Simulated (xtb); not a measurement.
## Molecular dynamics, with input and output: GeClF$_{3}$ (charge −1)

The run: molecular dynamics of GeClF$_{3}$, charge −1, multiplicity 2. Method and program: GFN-FF (xtb 6.7.1).

The dynamics carries a metadynamics bias. The geometry comes from this level: GFN2-xTB.

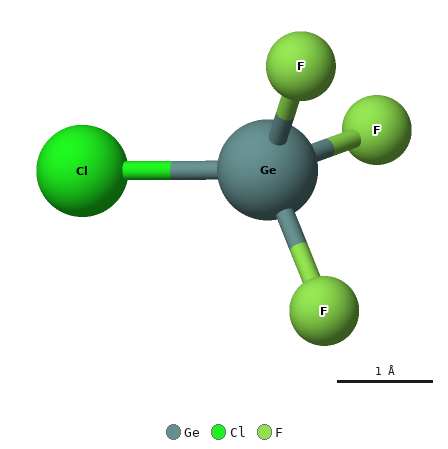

Fig. 1: The starting structure (ball-and-stick view, seen at a tilt). Sticks mark near contacts.

**Input file (geom.xyz)**
```
5
GeClF3
Ge    -0.00184    -0.00229     0.03092
Cl     0.01663    -0.01668     2.07800
F      1.53755     0.01115    -0.70899
F     -0.77935     1.33970    -0.68567
F     -0.77299    -1.33187    -0.71426
```

**File input.inp**
```
$md
   temp=350
   time=0.1
   step=0.5
   dump=10.0
   hmass=1
   shake=0
   nvt=false
   sccacc=1
$metadyn
   kpush=0.025
   alp=0.6
$wall
   potential=logfermi
   sphere: 7.6, all
$end
```

Hardware: 1 thread of Intel Xeon @ 2.50GHz (Skylake/Cascade Lake), 128 GiB of memory available, shared host.

Launch command:
```bash
xtb --input input.inp --chrg -1 --uhf 1 --metadyn 10 --gff -- geom.xyz | tee out.txt
```

**Log**
```
* xtb version 6.7.1
   ID    Z sym.   atoms
    1   32 Ge     1
    2   17 Cl     2
    3    9 F      3-5
spherical wallpotential with radius    4.0217472 Å

           -------------------------------------------------
          |                Calculation Setup                |
           -------------------------------------------------

          program call               : xtb --input input.inp --chrg -1 --uhf 1 --metadyn 10 --gff -- geom.xyz
          coordinate file            : geom.xyz
          omp threads                :                     1

          ==================== Thresholds ====================
          CN  :   150.00000
          rep :   500.00000
          disp:  2500.00000
          HB1 :   250.00000
          HB2 :   450.00000

          Pauling EN used:
          Z : 9  EN :  3.98
          Z :17  EN :  3.16
          Z :32  EN :  2.01
          electric field strengths (au): 0.000

           -------------------------------------------------
          |           Force Field Initialization            |
           -------------------------------------------------

          distances ...
          ----------------------------------------
          generating topology and atomic info file ...
          pair mat ...
          computing topology distances matrix with Floyd-Warshall algo ...
          making topology EEQ charges ...
          #fragments for EEQ constrain: 1
          ----------------------------------------
          generating topology and atomic info file ...
          pair mat ...
          computing topology distances matrix with Floyd-Warshall algo ...
          making topology EEQ charges ...
          #fragments for EEQ constrain: 1
          rings ...
          # BATM   0
          # H in HB   0

  atom   neighbors  erfCN metchar sp-hybrid imet pi  qest     coordinates
    1  Ge      4    3.49   0.00         3    0    0   0.523   -0.003477   -0.004327    0.058430
    2  Cl      1    0.98   0.00         0    0    0  -0.277    0.031426   -0.031521    3.926851
    3  F       1    0.98   0.00         0    0    0  -0.415    2.905548    0.021070   -1.339797
    4  F       1    0.98   0.00         0    0    0  -0.415   -1.472758    2.531666   -1.295729
    5  F       1    0.98   0.00         0    0    0  -0.415   -1.460739   -2.516870   -1.349756

          #atoms :   5
          #bonds :   4
          #angl  :   6
          #tors  :   0
          #nmol  :   1
          #optfrag :   1
           -------------------------------------------------
          |                   G F N - F F                   |
          |          A general generic force-field          |
          |                  Version 1.0.3                  |
           -------------------------------------------------
          Number of HB bonds (bound hydrogen)     0
          Number of HB bonds (unbound hydrogen)   0
          Number of XB bonds                      0

 E+G (total)                   0 d,  0 h,  0 min,  0.000 sec
 distance/D3 list               ...        0 min,  0.000 sec (  1.327%)
 non bonded repulsion           ...        0 min,  0.000 sec ( 17.097%)
 dCN                            ...        0 min,  0.000 sec (  3.832%)
 EEQ energy and q               ...        0 min,  0.000 sec ( 15.286%)
 D3                             ...        0 min,  0.000 sec ( 13.078%)
 EEQ gradient                   ...        0 min,  0.000 sec (  8.216%)
 bonds                          ...        0 min,  0.000 sec (  9.227%)
 bend and torsion               ...        0 min,  0.000 sec (  5.651%)
 bonded ATM                     ...        0 min,  0.000 sec (  0.831%)
 HB/XB (incl list setup)        ...        0 min,  0.000 sec ( 13.943%)

         :::::::::::::::::::::::::::::::::::::::::::::::::::::
         ::                     SUMMARY                     ::
         :::::::::::::::::::::::::::::::::::::::::::::::::::::
         :: total energy              -1.479517286750 Eh    ::
         :: gradient norm              0.072637878243 Eh/a0 ::
         ::.................................................::
         :: bond energy               -0.256879932537 Eh    ::
         :: angle energy               0.018959794711 Eh    ::
         :: torsion energy             0.000000000000 Eh    ::
         :: repulsion energy           0.030901917660 Eh    ::
         :: electrostat energy        -1.270551533308 Eh    ::
         :: dispersion energy         -0.001947533276 Eh    ::
         :: HB energy                  0.000000000000 Eh    ::
         :: XB energy                  0.000000000000 Eh    ::
         :: bonded atm energy          0.000000000000 Eh    ::
         :: external energy            0.000000000000 Eh    ::
         :: add. restraining           0.000000000000 Eh    ::
         :: total charge              -1.000000000000 e     ::
         :::::::::::::::::::::::::::::::::::::::::::::::::::::

           -------------------------------------------------
          |                Property Printout                |
           -------------------------------------------------

molecular dipole:
                 x           y           z       tot (Debye)
 q only:       -0.002      -0.004       0.123       0.312

           -------------------------------------------------
          | TOTAL ENERGY               -1.479517286750 Eh   |
          | GRADIENT NORM               0.072637878243 Eh/α |
           -------------------------------------------------
           -------------------------------------------------
          |                  Meta Dynamics                  |
           -------------------------------------------------
 trajectories on xtb.trj or xtb.trj.<n>

 MD time /ps        :    0.10
 dt /fs             :    0.50
 SCC accuracy       :    1.00
 temperature /K     :  350.00
 max steps          :   200
 block length (av.) :  5000
 dumpstep(trj) /fs  :   10.00    20
 dumpstep(coords)/fs: 1000.00  2000
 H atoms mass (amu) :     1
 # deg. of freedom  :    15
 SHAKE off
 --- metadynamics parameter ---
 kpush  :    0.025
 alpha  :    0.600
 update :      10
         time (ps)    <Epot>      Ekin   <T>   T     Etot       error
      0    0.00      0.00000   0.0166    0.    0.    -1.46252   -0.0004
 average properties
 Epot               :  -1.4537390827520986
 Epot (accurate SCC):  -1.4604927410350153
 Ekin               :   1.1416387989382831E-002
 Etot               :  -1.4423226947627159
 T                  :   480.66847979499943
 normal exit of md()
########################################################################
[WARNING] Runtime exception occurred
-1- gfnff_setup: Could not read topology file.
########################################################################

------------------------------------------------------------------------
------------------------------------------------------------------------
 total:
 *  cpu-time:     0 d,  0 h,  0 min,  0.011 sec
 * ratio c/w:     0.999 speedup
 SCF:
 *  cpu-time:     0 d,  0 h,  0 min,  0.000 sec
 * ratio c/w:     0.997 speedup
 MD:
 *  cpu-time:     0 d,  0 h,  0 min,  0.008 sec
 * ratio c/w:     0.999 speedup
```

**Standard error**
```
normal termination of xtb
```

**Trajectory as extended XYZ (Å, eV, eV/Å), 10 frames, from step=0 to step=9**
```
5
Properties=species:S:1:pos:R:3 step=0 time_fs=0.0 energy=-40.24951
Ge   -0.0018   -0.0023    0.0309
Cl    0.0166   -0.0167    2.0780
F     1.5375    0.0112   -0.7090
F    -0.7793    1.3397   -0.6857
F    -0.7730   -1.3319   -0.7143
5
Properties=species:S:1:pos:R:3 step=1 time_fs=10.0 energy=-40.10082
Ge    0.0290   -0.0053   -0.0149
Cl   -0.0290   -0.0212    2.1331
F     1.5145    0.0245   -0.7509
F    -0.7715    1.3032   -0.6346
F    -0.7916   -1.3005   -0.6499
5
Properties=species:S:1:pos:R:3 step=2 time_fs=20.0 energy=-40.03132
Ge    0.0552   -0.0077   -0.0648
Cl   -0.0705   -0.0235    2.1989
F     1.5670    0.0390   -0.7928
F    -0.8012    1.3283   -0.5859
F    -0.8372   -1.3268   -0.5888
5
Properties=species:S:1:pos:R:3 step=3 time_fs=30.0 energy=-39.86450
Ge    0.0726   -0.0103   -0.1033
Cl   -0.1032   -0.0249    2.2523
F     1.6708    0.0491   -0.8359
F    -0.8517    1.3947   -0.5450
F    -0.8959   -1.3907   -0.5392
5
Properties=species:S:1:pos:R:3 step=4 time_fs=40.0 energy=-39.53894
Ge    0.0790   -0.0113   -0.1348
Cl   -0.1249   -0.0253    2.2827
F     1.7574    0.0532   -0.8583
F    -0.8857    1.4466   -0.5034
F    -0.9325   -1.4422   -0.4944
5
Properties=species:S:1:pos:R:3 step=5 time_fs=50.0 energy=-39.44342
Ge    0.0756   -0.0097   -0.1623
Cl   -0.1350   -0.0250    2.2866
F     1.7807    0.0503   -0.8460
F    -0.8824    1.4520   -0.4597
F    -0.9271   -1.4512   -0.4527
5
Properties=species:S:1:pos:R:3 step=6 time_fs=60.0 energy=-39.53290
Ge    0.0668   -0.0066   -0.1806
Cl   -0.1331   -0.0239    2.2636
F     1.7348    0.0409   -0.8014
F    -0.8482    1.4200   -0.4225
F    -0.8853   -1.4239   -0.4215
5
Properties=species:S:1:pos:R:3 step=7 time_fs=70.0 energy=-39.53128
Ge    0.0579   -0.0039   -0.1786
Cl   -0.1184   -0.0222    2.2139
F     1.6550    0.0268   -0.7411
F    -0.8128    1.3944   -0.4059
F    -0.8346   -1.3978   -0.4133
5
Properties=species:S:1:pos:R:3 step=8 time_fs=80.0 energy=-39.66263
Ge    0.0459   -0.0022   -0.1452
Cl   -0.0904   -0.0200    2.1392
F     1.6096    0.0103   -0.6896
F    -0.8037    1.4166   -0.4208
F    -0.8044   -1.4141   -0.4382
5
Properties=species:S:1:pos:R:3 step=9 time_fs=90.0 energy=-39.87372
Ge    0.0216    0.0000   -0.0840
Cl   -0.0503   -0.0175    2.0471
F     1.6317   -0.0066   -0.6548
F    -0.8162    1.4740   -0.4634
F    -0.7963   -1.4677   -0.4925
```

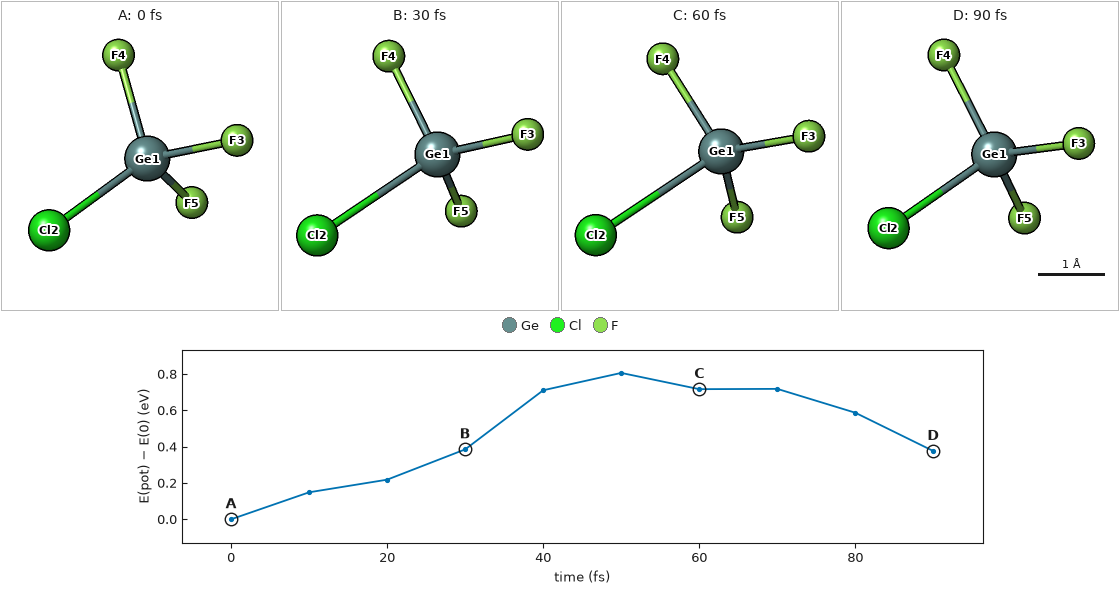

Fig. 2: Frames of the molecular dynamics (ball-and-stick, seen at a tilt) above the curves, on which the letters mark them. The trajectory kept here has 10 frames over 90 fs. The potential energy ends 0.376 eV above its first value. After an unweighted best fit of the last frame on the first, the root-mean-square displacement is 0.17 Å.

**Summary**

```tsv
quantity	value
outcome	finished
trajectory	10 frames kept, 90 fs
potential energy (a single point apart from the frames shown)	−1.479517 hartree
dispersion energy (a single point apart from the frames shown)	−0.001948 hartree
peak memory	0.076 GiB
```

So short a trajectory is not equilibrated.
